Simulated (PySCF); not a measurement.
```xyz
12
charge -1, multiplicity 1
C     2.1035    0.0094   -0.0460
C     0.6897    0.1540    0.5352
O     0.5545    0.4793    1.7093
N    -0.3184   -0.0939   -0.3173
Al   -2.2194   -0.0266   -0.0205
H     2.2541    0.7079   -0.8856
H     2.2668   -1.0106   -0.4311
H     2.8392    0.2233    0.7399
H    -0.0086   -0.3513   -1.2485
H    -2.7065    1.4845    0.3638
H    -2.7666   -0.4499   -1.5182
H    -2.6872   -1.1267    1.0928
```

Work out the structure from the coordinates.

The species is C₂H₇AlNO⁻. As SMILES it reads `CC(=O)[NH][AlH3-]`. Among its groups: amide. The point group is Cs. Coordination: 1 C tetrahedral; 1 C trigonal planar; 1 N trigonal planar; 1 Al tetrahedral.

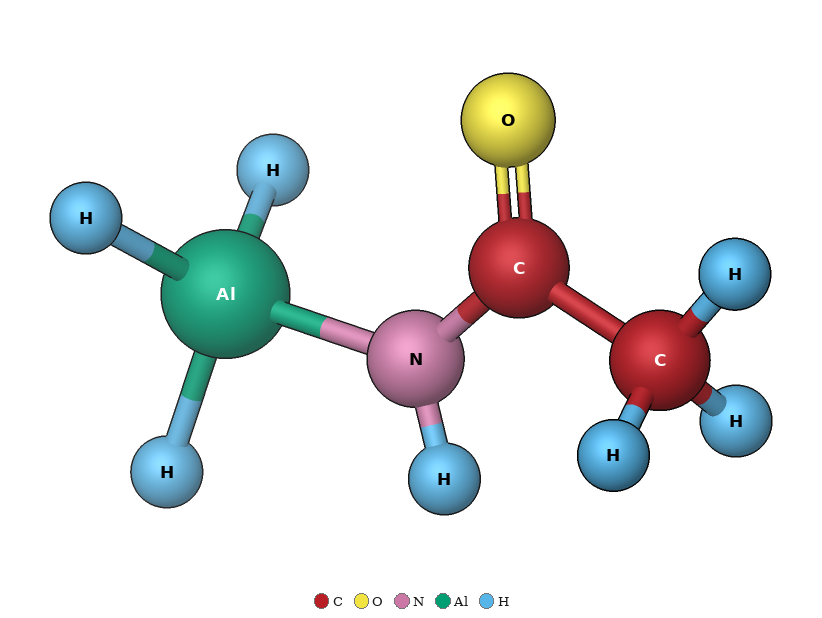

The picture comes from a calculation with PySCF.

Run time: the TDDFT CAM-B3LYP/def2-SVPD run behind this (12 atoms in its input) took 87 s (wall time) on one thread (processor not recorded).
